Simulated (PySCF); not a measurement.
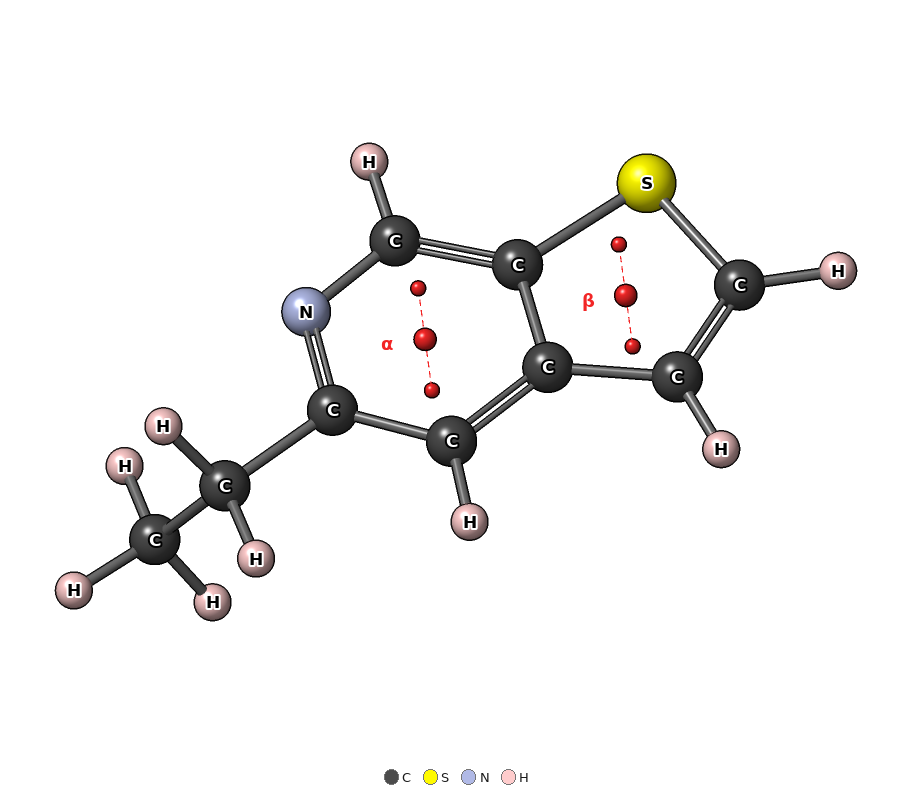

The small points mark where nucleus-independent chemical shifts (NICS) were computed: at the centre of each lettered ring and 1 Å above and below it. Computed geometry: PBE0-D3(BJ)/def2-SVP optimisation. No frequency run is at hand to confirm it as a minimum. Level of theory: GIAO PBE0/pcSseg-1 NMR shielding, non-relativistic, IEF-PCM dichloromethane (PySCF 2.14.0).

Give NICS(0), NICS(1) and the out-of-plane component NICS(1)zz for each ring (means of the two sides).

| ring | members | NICS(0) | NICS(1) | NICS(1)zz |
| --- | --- | --- | --- | --- |
| α | C5N | −8.3 | −11.4 | −27.6 |
| β | C4S | −11.1 | −10.8 | −23.7 |

Values in ppm.

> What do the values say about the ring currents?

Ring α: diatropic, as in an aromatic ring. Ring β: diatropic, as in an aromatic ring. NICS is one index among several.

Time and hardware: the PBE0/pcSseg-1 NMR shielding run behind this (20 atoms in its input) needed 2.9 min on one thread (processor not recorded).
